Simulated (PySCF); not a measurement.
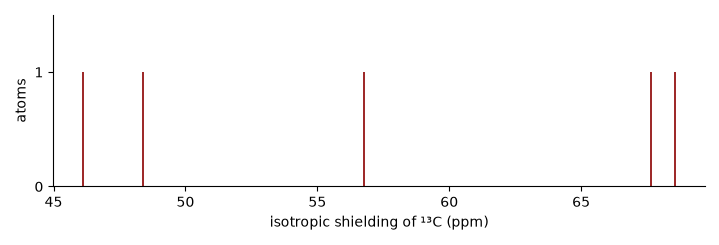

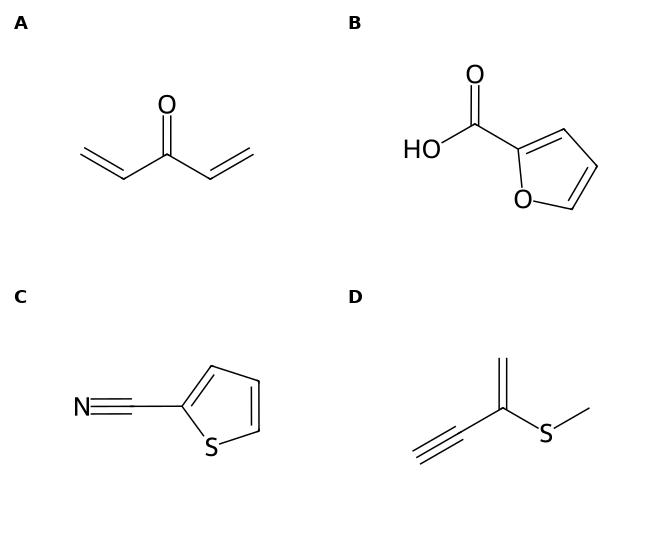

The sticks are computed shieldings of one of the molecules, for one fixed geometry (PBE0-D3(BJ)/def2-SVP) with near-equal lines merged to their mean. Low shielding means a high chemical shift. Method: GIAO PBE0/6-311+G(2d,p) NMR shielding, non-relativistic, gas phase (PySCF 2.14.0).

Match the spectrum to a structure.

Answer. C, `N#Cc1cccs1`. Its 5 C atoms give lines at 46.1, 48.4, 56.8, 67.6, 68.6 ppm.

Cost: 4 timed runs behind this (PBE0/6-311+G(2d,p) NMR shielding; inputs of 10 to 12 atoms) took 20 to 44 s of wall time each, on one thread (processor not recorded).
